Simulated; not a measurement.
# Molecular dynamics, with input and output: CH7BFN (part 1 of 4)

- system: CH7BFN
- method: RKS LDA/6-31G*

It belongs to a series of runs on one base structure; here: dynamics from the highest image of the converged band. Figures and captions count atoms from 1; the log counts them from 0 in places.

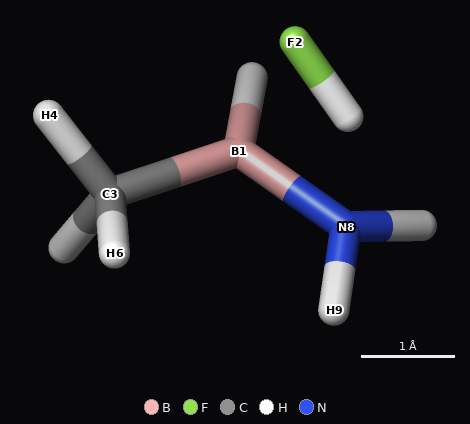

The structure as given in the input (stick view, seen at a tilt; atoms are numbered from 1 in the order of the input). Bond lengths as drawn: B–C 1.56 Å, B–H 1.21 Å, B–N 1.46 Å, C–H 1.10 to 1.11 Å, F–H 1.01 Å and H–N 1.02 Å.

## Input
```yaml
crystal:
  periodic: [false, false, false]
  atoms:
    - { symbol: B, position_ang: [0.056064, 0.590047, -0.193931] }
    - { symbol: F, position_ang: [-0.106119, -0.400593, 1.586342] }
    - { symbol: C, position_ang: [1.40837, 0.031562, -0.728508] }
    - { symbol: H, position_ang: [1.401953, -1.069204, -0.811042] }
    - { symbol: H, position_ang: [1.578463, 0.420759, -1.753076] }
    - { symbol: H, position_ang: [2.282786, 0.324715, -0.115626] }
    - { symbol: H, position_ang: [-1.016924, 0.285615, -0.658173] }
    - { symbol: "N", position_ang: [0.071126, 1.808017, 0.609655] }
    - { symbol: H, position_ang: [0.94976, 2.321173, 0.726037] }
    - { symbol: H, position_ang: [-0.747208, 2.419587, 0.637264] }
    - { symbol: H, position_ang: [-0.056674, 0.606721, 1.63816] }
basis:
  gaussian: { orbitals: "6-31G*" }
hamiltonian:
  xc: lda
md:
  timestep: 0.5
  n_steps: 200
  ensemble: nve
  temperature: 100.0
  initial_velocities: maxwell_boltzmann
  seed: 11323
```

Machine: 1 thread of Arm Neoverse V1, 24 GiB of memory available, shared host.

Launched with:
```bash
dft run input.yaml --threads 1 --pin off --max-ram 2048MiB --backend cpu --events-out ev --progress --plain --runs-dir out
```

## Log
```
Engine: dft, aarch64-unknown-linux-gnu
Functional definition: SPW92
  exchange = slater_x
  correlation = pw_c
936 factors; their error is unknown
mean field evaluation 1: about -5975.4046 eV, gradient 7.2e1 eV
mean field evaluation 2: about -5959.6321 eV, gradient 1.1e2 eV
mean field evaluation 4: about -5986.3284 eV, gradient 7.5e0 eV
mean field evaluation 8: about -5986.3750 eV, gradient 2.7e-1 eV
mean field evaluation 16: about -5986.3751 eV, gradient 1.2e-5 eV
mean field -5986.37511107 eV, -219.9952276209 hartree, gradient 1.2e-5 eV, S^2 0.000000; 0 other end points of the search recorded, 0 dependent functions left out
the calculation of the forces begins
reference -5986.37513179 eV, -219.9952283826 hartree; 17, 17 occupied and 57, 57 virtual orbitals, 936 factors
md step     0: t =     0.00 fs  T =   100.0 K  F+E_penalty+E_count = -5986.37511107 eV  E_kin = 0.116334 eV  conserved = -5986.25877707 eV  (27 SCF iters)
these checks for a lower state are left out or cut short: starts, cluster_reference, orbital_swaps, neighbouring_geometries, increment
936 factors; their error is unknown
mean field -5986.37344977 eV, -219.9951665693 hartree, gradient 1.4e-5 eV, S^2 0.000000; 0 other end points of the search recorded, 0 dependent functions left out
the calculation of the forces begins
reference -5986.37347049 eV, -219.9951673310 hartree; 17, 17 occupied and 57, 57 virtual orbitals, 936 factors
md step     1: t =     0.50 fs  T =    98.6 K  F+E_penalty+E_count = -5986.37344977 eV  E_kin = 0.114691 eV  conserved = -5986.25875865 eV  (31 SCF iters)
[... from here on the SCF iterations and repeated set-up lines of each step are left out, up to the last step ...]
md step     2: t =     1.00 fs  T =    94.6 K  F+E_penalty+E_count = -5986.36881252 eV  E_kin = 0.110107 eV  conserved = -5986.25870596 eV  (31 SCF iters)
md step     3: t =     1.50 fs  T =    88.9 K  F+E_penalty+E_count = -5986.36203217 eV  E_kin = 0.103399 eV  conserved = -5986.25863330 eV  (31 SCF iters)
md step     4: t =     2.00 fs  T =    82.3 K  F+E_penalty+E_count = -5986.35425322 eV  E_kin = 0.095692 eV  conserved = -5986.25856086 eV  (31 SCF iters)
md step     5: t =     2.50 fs  T =    75.7 K  F+E_penalty+E_count = -5986.34661414 eV  E_kin = 0.088106 eV  conserved = -5986.25850854 eV  (31 SCF iters)
md step     6: t =     3.00 fs  T =    70.0 K  F+E_penalty+E_count = -5986.33993842 eV  E_kin = 0.081450 eV  conserved = -5986.25848884 eV  (31 SCF iters)
md step     7: t =     3.50 fs  T =    65.4 K  F+E_penalty+E_count = -5986.33453952 eV  E_kin = 0.076037 eV  conserved = -5986.25850279 eV  (31 SCF iters)
md step     8: t =     4.00 fs  T =    61.6 K  F+E_penalty+E_count = -5986.33020536 eV  E_kin = 0.071666 eV  conserved = -5986.25853976 eV  (31 SCF iters)
md step     9: t =     4.50 fs  T =    58.3 K  F+E_penalty+E_count = -5986.32636230 eV  E_kin = 0.067780 eV  conserved = -5986.25858211 eV  (31 SCF iters)
md step    10: t =     5.00 fs  T =    54.8 K  F+E_penalty+E_count = -5986.32234922 eV  E_kin = 0.063737 eV  conserved = -5986.25861172 eV  (31 SCF iters)
md step    11: t =     5.50 fs  T =    50.8 K  F+E_penalty+E_count = -5986.31769862 eV  E_kin = 0.059082 eV  conserved = -5986.25861665 eV  (31 SCF iters)
md step    12: t =     6.00 fs  T =    46.2 K  F+E_penalty+E_count = -5986.31232656 eV  E_kin = 0.053733 eV  conserved = -5986.25859406 eV  (30 SCF iters)
md step    13: t =     6.50 fs  T =    41.3 K  F+E_penalty+E_count = -5986.30657848 eV  E_kin = 0.048028 eV  conserved = -5986.25855038 eV  (30 SCF iters)
md step    14: t =     7.00 fs  T =    36.6 K  F+E_penalty+E_count = -5986.30112861 eV  E_kin = 0.042630 eV  conserved = -5986.25849891 eV  (30 SCF iters)
md step    15: t =     7.50 fs  T =    32.9 K  F+E_penalty+E_count = -5986.29677547 eV  E_kin = 0.038321 eV  conserved = -5986.25845477 eV  (30 SCF iters)
md step    16: t =     8.00 fs  T =    30.8 K  F+E_penalty+E_count = -5986.29420540 eV  E_kin = 0.035775 eV  conserved = -5986.25843037 eV  (30 SCF iters)
md step    17: t =     8.50 fs  T =    30.4 K  F+E_penalty+E_count = -5986.29379827 eV  E_kin = 0.035367 eV  conserved = -5986.25843176 eV  (27 SCF iters)
md step    18: t =     9.00 fs  T =    31.9 K  F+E_penalty+E_count = -5986.29553209 eV  E_kin = 0.037075 eV  conserved = -5986.25845732 eV  (30 SCF iters)
md step    19: t =     9.50 fs  T =    34.8 K  F+E_penalty+E_count = -5986.29900696 eV  E_kin = 0.040508 eV  conserved = -5986.25849923 eV  (30 SCF iters)
md step    20: t =    10.00 fs  T =    38.7 K  F+E_penalty+E_count = -5986.30356650 eV  E_kin = 0.045020 eV  conserved = -5986.25854660 eV  (30 SCF iters)
md step    21: t =    10.50 fs  T =    42.9 K  F+E_penalty+E_count = -5986.30846724 eV  E_kin = 0.049878 eV  conserved = -5986.25858930 eV  (30 SCF iters)
md step    22: t =    11.00 fs  T =    46.8 K  F+E_penalty+E_count = -5986.31303880 eV  E_kin = 0.054419 eV  conserved = -5986.25862005 eV  (30 SCF iters)
md step    23: t =    11.50 fs  T =    50.0 K  F+E_penalty+E_count = -5986.31679894 eV  E_kin = 0.058164 eV  conserved = -5986.25863541 eV  (30 SCF iters)
md step    24: t =    12.00 fs  T =    52.3 K  F+E_penalty+E_count = -5986.31951120 eV  E_kin = 0.060876 eV  conserved = -5986.25863479 eV  (30 SCF iters)
md step    25: t =    12.50 fs  T =    53.8 K  F+E_penalty+E_count = -5986.32119533 eV  E_kin = 0.062576 eV  conserved = -5986.25861965 eV  (30 SCF iters)
md step    26: t =    13.00 fs  T =    54.6 K  F+E_penalty+E_count = -5986.32210174 eV  E_kin = 0.063508 eV  conserved = -5986.25859341 eV  (30 SCF iters)
md step    27: t =    13.50 fs  T =    55.1 K  F+E_penalty+E_count = -5986.32265278 eV  E_kin = 0.064091 eV  conserved = -5986.25856215 eV  (30 SCF iters)
md step    28: t =    14.00 fs  T =    55.7 K  F+E_penalty+E_count = -5986.32334578 eV  E_kin = 0.064812 eV  conserved = -5986.25853388 eV  (30 SCF iters)
md step    29: t =    14.50 fs  T =    56.8 K  F+E_penalty+E_count = -5986.32462388 eV  E_kin = 0.066106 eV  conserved = -5986.25851768 eV  (30 SCF iters)
md step    30: t =    15.00 fs  T =    58.6 K  F+E_penalty+E_count = -5986.32673742 eV  E_kin = 0.068217 eV  conserved = -5986.25852017 eV  (30 SCF iters)
md step    31: t =    15.50 fs  T =    61.1 K  F+E_penalty+E_count = -5986.32964331 eV  E_kin = 0.071101 eV  conserved = -5986.25854269 eV  (29 SCF iters)
md step    32: t =    16.00 fs  T =    64.0 K  F+E_penalty+E_count = -5986.33298751 eV  E_kin = 0.074408 eV  conserved = -5986.25857951 eV  (30 SCF iters)
md step    33: t =    16.50 fs  T =    66.7 K  F+E_penalty+E_count = -5986.33619286 eV  E_kin = 0.077573 eV  conserved = -5986.25861968 eV  (29 SCF iters)
md step    34: t =    17.00 fs  T =    68.7 K  F+E_penalty+E_count = -5986.33862969 eV  E_kin = 0.079979 eV  conserved = -5986.25865056 eV  (30 SCF iters)
md step    35: t =    17.50 fs  T =    69.8 K  F+E_penalty+E_count = -5986.33981263 eV  E_kin = 0.081151 eV  conserved = -5986.25866207 eV  (30 SCF iters)
md step    36: t =    18.00 fs  T =    69.5 K  F+E_penalty+E_count = -5986.33955437 eV  E_kin = 0.080903 eV  conserved = -5986.25865090 eV  (26 SCF iters)
md step    37: t =    18.50 fs  T =    68.3 K  F+E_penalty+E_count = -5986.33801940 eV  E_kin = 0.079398 eV  conserved = -5986.25862123 eV  (29 SCF iters)
md step    38: t =    19.00 fs  T =    66.3 K  F+E_penalty+E_count = -5986.33566109 eV  E_kin = 0.077078 eV  conserved = -5986.25858311 eV  (30 SCF iters)
md step    39: t =    19.50 fs  T =    64.1 K  F+E_penalty+E_count = -5986.33306674 eV  E_kin = 0.074518 eV  conserved = -5986.25854885 eV  (29 SCF iters)
md step    40: t =    20.00 fs  T =    62.1 K  F+E_penalty+E_count = -5986.33076821 eV  E_kin = 0.072240 eV  conserved = -5986.25852830 eV  (30 SCF iters)
md step    41: t =    20.50 fs  T =    60.7 K  F+E_penalty+E_count = -5986.32908581 eV  E_kin = 0.070560 eV  conserved = -5986.25852621 eV  (30 SCF iters)
md step    42: t =    21.00 fs  T =    59.8 K  F+E_penalty+E_count = -5986.32805227 eV  E_kin = 0.069511 eV  conserved = -5986.25854111 eV  (31 SCF iters)
md step    43: t =    21.50 fs  T =    59.2 K  F+E_penalty+E_count = -5986.32743246 eV  E_kin = 0.068866 eV  conserved = -5986.25856688 eV  (31 SCF iters)
md step    44: t =    22.00 fs  T =    58.6 K  F+E_penalty+E_count = -5986.32681872 eV  E_kin = 0.068224 eV  conserved = -5986.25859497 eV  (29 SCF iters)
md step    45: t =    22.50 fs  T =    57.7 K  F+E_penalty+E_count = -5986.32576537 eV  E_kin = 0.067148 eV  conserved = -5986.25861699 eV  (29 SCF iters)
md step    46: t =    23.00 fs  T =    56.1 K  F+E_penalty+E_count = -5986.32392146 eV  E_kin = 0.065295 eV  conserved = -5986.25862687 eV  (30 SCF iters)
md step    47: t =    23.50 fs  T =    53.7 K  F+E_penalty+E_count = -5986.32112939 eV  E_kin = 0.062508 eV  conserved = -5986.25862189 eV  (29 SCF iters)
md step    48: t =    24.00 fs  T =    50.6 K  F+E_penalty+E_count = -5986.31747002 eV  E_kin = 0.058867 eV  conserved = -5986.25860313 eV  (30 SCF iters)
md step    49: t =    24.50 fs  T =    47.0 K  F+E_penalty+E_count = -5986.31324692 eV  E_kin = 0.054672 eV  conserved = -5986.25857478 eV  (30 SCF iters)
md step    50: t =    25.00 fs  T =    43.3 K  F+E_penalty+E_count = -5986.30891661 eV  E_kin = 0.050373 eV  conserved = -5986.25854357 eV  (29 SCF iters)
md step    51: t =    25.50 fs  T =    39.9 K  F+E_penalty+E_count = -5986.30498032 eV  E_kin = 0.046463 eV  conserved = -5986.25851684 eV  (29 SCF iters)
md step    52: t =    26.00 fs  T =    37.3 K  F+E_penalty+E_count = -5986.30186523 eV  E_kin = 0.043364 eV  conserved = -5986.25850096 eV  (30 SCF iters)
md step    53: t =    26.50 fs  T =    35.5 K  F+E_penalty+E_count = -5986.29982543 eV  E_kin = 0.041326 eV  conserved = -5986.25849906 eV  (29 SCF iters)
md step    54: t =    27.00 fs  T =    34.7 K  F+E_penalty+E_count = -5986.29889282 eV  E_kin = 0.040383 eV  conserved = -5986.25851014 eV  (27 SCF iters)
md step    55: t =    27.50 fs  T =    34.7 K  F+E_penalty+E_count = -5986.29889426 eV  E_kin = 0.040365 eV  conserved = -5986.25852921 eV  (30 SCF iters)
md step    56: t =    28.00 fs  T =    35.2 K  F+E_penalty+E_count = -5986.29953193 eV  E_kin = 0.040983 eV  conserved = -5986.25854866 eV  (30 SCF iters)
md step    57: t =    28.50 fs  T =    36.1 K  F+E_penalty+E_count = -5986.30050107 eV  E_kin = 0.041939 eV  conserved = -5986.25856159 eV  (30 SCF iters)
md step    58: t =    29.00 fs  T =    37.0 K  F+E_penalty+E_count = -5986.30159771 eV  E_kin = 0.043033 eV  conserved = -5986.25856443 eV  (30 SCF iters)
md step    59: t =    29.50 fs  T =    38.0 K  F+E_penalty+E_count = -5986.30277147 eV  E_kin = 0.044212 eV  conserved = -5986.25855897 eV  (30 SCF iters)
md step    60: t =    30.00 fs  T =    39.2 K  F+E_penalty+E_count = -5986.30409700 eV  E_kin = 0.045546 eV  conserved = -5986.25855136 eV  (30 SCF iters)
md step    61: t =    30.50 fs  T =    40.5 K  F+E_penalty+E_count = -5986.30567983 eV  E_kin = 0.047131 eV  conserved = -5986.25854886 eV  (30 SCF iters)
md step    62: t =    31.00 fs  T =    42.1 K  F+E_penalty+E_count = -5986.30754636 eV  E_kin = 0.048990 eV  conserved = -5986.25855589 eV  (30 SCF iters)
md step    63: t =    31.50 fs  T =    43.8 K  F+E_penalty+E_count = -5986.30957812 eV  E_kin = 0.051007 eV  conserved = -5986.25857153 eV  (30 SCF iters)
md step    64: t =    32.00 fs  T =    45.5 K  F+E_penalty+E_count = -5986.31152705 eV  E_kin = 0.052937 eV  conserved = -5986.25859007 eV  (30 SCF iters)
md step    65: t =    32.50 fs  T =    46.8 K  F+E_penalty+E_count = -5986.31310422 eV  E_kin = 0.054500 eV  conserved = -5986.25860375 eV  (30 SCF iters)
md step    66: t =    33.00 fs  T =    47.7 K  F+E_penalty+E_count = -5986.31409840 eV  E_kin = 0.055492 eV  conserved = -5986.25860668 eV  (30 SCF iters)
md step    67: t =    33.50 fs  T =    48.0 K  F+E_penalty+E_count = -5986.31446643 eV  E_kin = 0.055869 eV  conserved = -5986.25859743 eV  (30 SCF iters)
md step    68: t =    34.00 fs  T =    47.9 K  F+E_penalty+E_count = -5986.31435429 eV  E_kin = 0.055775 eV  conserved = -5986.25857972 eV  (30 SCF iters)
md step    69: t =    34.50 fs  T =    47.7 K  F+E_penalty+E_count = -5986.31403931 eV  E_kin = 0.055478 eV  conserved = -5986.25856083 eV  (30 SCF iters)
md step    70: t =    35.00 fs  T =    47.5 K  F+E_penalty+E_count = -5986.31381756 eV  E_kin = 0.055269 eV  conserved = -5986.25854849 eV  (29 SCF iters)
md step    71: t =    35.50 fs  T =    47.6 K  F+E_penalty+E_count = -5986.31388179 eV  E_kin = 0.055333 eV  conserved = -5986.25854831 eV  (30 SCF iters)
md step    72: t =    36.00 fs  T =    47.9 K  F+E_penalty+E_count = -5986.31423605 eV  E_kin = 0.055675 eV  conserved = -5986.25856145 eV  (30 SCF iters)
md step    73: t =    36.50 fs  T =    48.2 K  F+E_penalty+E_count = -5986.31467951 eV  E_kin = 0.056096 eV  conserved = -5986.25858399 eV  (27 SCF iters)
md step    74: t =    37.00 fs  T =    48.4 K  F+E_penalty+E_count = -5986.31486706 eV  E_kin = 0.056258 eV  conserved = -5986.25860857 eV  (29 SCF iters)
md step    75: t =    37.50 fs  T =    48.0 K  F+E_penalty+E_count = -5986.31442551 eV  E_kin = 0.055799 eV  conserved = -5986.25862642 eV  (29 SCF iters)
md step    76: t =    38.00 fs  T =    46.8 K  F+E_penalty+E_count = -5986.31308882 eV  E_kin = 0.054458 eV  conserved = -5986.25863064 eV  (30 SCF iters)
md step    77: t =    38.50 fs  T =    44.9 K  F+E_penalty+E_count = -5986.31080580 eV  E_kin = 0.052188 eV  conserved = -5986.25861830 eV  (30 SCF iters)
md step    78: t =    39.00 fs  T =    42.3 K  F+E_penalty+E_count = -5986.30778436 eV  E_kin = 0.049193 eV  conserved = -5986.25859174 eV  (29 SCF iters)
md step    79: t =    39.50 fs  T =    39.5 K  F+E_penalty+E_count = -5986.30445322 eV  E_kin = 0.045895 eV  conserved = -5986.25855793 eV  (30 SCF iters)
md step    80: t =    40.00 fs  T =    36.8 K  F+E_penalty+E_count = -5986.30135072 eV  E_kin = 0.042824 eV  conserved = -5986.25852647 eV  (29 SCF iters)
md step    81: t =    40.50 fs  T =    34.8 K  F+E_penalty+E_count = -5986.29897510 eV  E_kin = 0.040469 eV  conserved = -5986.25850621 eV  (29 SCF iters)
md step    82: t =    41.00 fs  T =    33.6 K  F+E_penalty+E_count = -5986.29764694 eV  E_kin = 0.039145 eV  conserved = -5986.25850237 eV  (29 SCF iters)
md step    83: t =    41.50 fs  T =    33.5 K  F+E_penalty+E_count = -5986.29742943 eV  E_kin = 0.038915 eV  conserved = -5986.25851455 eV  (30 SCF iters)
md step    84: t =    42.00 fs  T =    34.0 K  F+E_penalty+E_count = -5986.29813182 eV  E_kin = 0.039594 eV  conserved = -5986.25853785 eV  (29 SCF iters)
md step    85: t =    42.50 fs  T =    35.1 K  F+E_penalty+E_count = -5986.29938653 eV  E_kin = 0.040822 eV  conserved = -5986.25856454 eV  (29 SCF iters)
md step    86: t =    43.00 fs  T =    36.3 K  F+E_penalty+E_count = -5986.30076897 eV  E_kin = 0.042182 eV  conserved = -5986.25858701 eV  (29 SCF iters)
md step    87: t =    43.50 fs  T =    37.2 K  F+E_penalty+E_count = -5986.30191641 eV  E_kin = 0.043316 eV  conserved = -5986.25860015 eV  (29 SCF iters)
md step    88: t =    44.00 fs  T =    37.8 K  F+E_penalty+E_count = -5986.30261047 eV  E_kin = 0.044008 eV  conserved = -5986.25860215 eV  (29 SCF iters)
md step    89: t =    44.50 fs  T =    38.0 K  F+E_penalty+E_count = -5986.30280809 eV  E_kin = 0.044214 eV  conserved = -5986.25859413 eV  (29 SCF iters)
md step    90: t =    45.00 fs  T =    37.9 K  F+E_penalty+E_count = -5986.30262610 eV  E_kin = 0.044047 eV  conserved = -5986.25857901 eV  (30 SCF iters)
md step    91: t =    45.50 fs  T =    37.6 K  F+E_penalty+E_count = -5986.30229804 eV  E_kin = 0.043738 eV  conserved = -5986.25856008 eV  (29 SCF iters)
md step    92: t =    46.00 fs  T =    37.5 K  F+E_penalty+E_count = -5986.30212217 eV  E_kin = 0.043582 eV  conserved = -5986.25854061 eV  (26 SCF iters)
md step    93: t =    46.50 fs  T =    37.7 K  F+E_penalty+E_count = -5986.30240891 eV  E_kin = 0.043885 eV  conserved = -5986.25852380 eV  (29 SCF iters)
md step    94: t =    47.00 fs  T =    38.6 K  F+E_penalty+E_count = -5986.30342665 eV  E_kin = 0.044913 eV  conserved = -5986.25851337 eV  (30 SCF iters)
md step    95: t =    47.50 fs  T =    40.3 K  F+E_penalty+E_count = -5986.30534054 eV  E_kin = 0.046827 eV  conserved = -5986.25851334 eV  (29 SCF iters)
md step    96: t =    48.00 fs  T =    42.7 K  F+E_penalty+E_count = -5986.30814787 eV  E_kin = 0.049621 eV  conserved = -5986.25852716 eV  (29 SCF iters)
md step    97: t =    48.50 fs  T =    45.6 K  F+E_penalty+E_count = -5986.31162602 eV  E_kin = 0.053070 eV  conserved = -5986.25855566 eV  (29 SCF iters)
md step    98: t =    49.00 fs  T =    48.8 K  F+E_penalty+E_count = -5986.31532152 eV  E_kin = 0.056726 eV  conserved = -5986.25859558 eV  (29 SCF iters)
md step    99: t =    49.50 fs  T =    51.5 K  F+E_penalty+E_count = -5986.31860532 eV  E_kin = 0.059967 eV  conserved = -5986.25863869 eV  (30 SCF iters)
md step   100: t =    50.00 fs  T =    53.4 K  F+E_penalty+E_count = -5986.32080363 eV  E_kin = 0.062130 eV  conserved = -5986.25867329 eV  (29 SCF iters)
md step   101: t =    50.50 fs  T =    53.9 K  F+E_penalty+E_count = -5986.32138114 eV  E_kin = 0.062693 eV  conserved = -5986.25868778 eV  (29 SCF iters)
md step   102: t =    51.00 fs  T =    52.8 K  F+E_penalty+E_count = -5986.32012125 eV  E_kin = 0.061446 eV  conserved = -5986.25867490 eV  (30 SCF iters)
md step   103: t =    51.50 fs  T =    50.4 K  F+E_penalty+E_count = -5986.31723401 eV  E_kin = 0.058598 eV  conserved = -5986.25863605 eV  (29 SCF iters)
md step   104: t =    52.00 fs  T =    47.1 K  F+E_penalty+E_count = -5986.31333294 eV  E_kin = 0.054751 eV  conserved = -5986.25858184 eV  (30 SCF iters)
md step   105: t =    52.50 fs  T =    43.6 K  F+E_penalty+E_count = -5986.30926982 eV  E_kin = 0.050741 eV  conserved = -5986.25852892 eV  (30 SCF iters)
md step   106: t =    53.00 fs  T =    40.7 K  F+E_penalty+E_count = -5986.30587482 eV  E_kin = 0.047381 eV  conserved = -5986.25849416 eV  (29 SCF iters)
md step   107: t =    53.50 fs  T =    38.9 K  F+E_penalty+E_count = -5986.30369490 eV  E_kin = 0.045207 eV  conserved = -5986.25848785 eV  (29 SCF iters)
```
